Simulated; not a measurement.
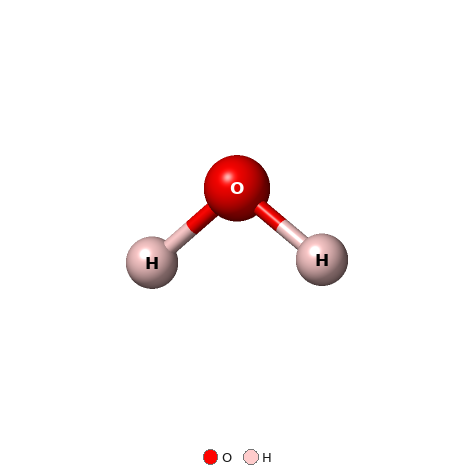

Harmonic vibrations computed with RKS PBE0-D4/def2-TZVP at a stationary point of the same level.

### Minimum or transition state?

A minimum: no imaginary frequency, and the lowest mode lies at 1623 cm⁻¹.

### List the wavenumbers.

3 modes: 1623, 3852, 3960 cm⁻¹.

The PBE0-D4/def2-TZVP vibrational analysis behind this (3 atoms in its input) took 0.5 s on 4 threads of AMD EPYC 9R45. The host was shared with other jobs. The program was a development build.
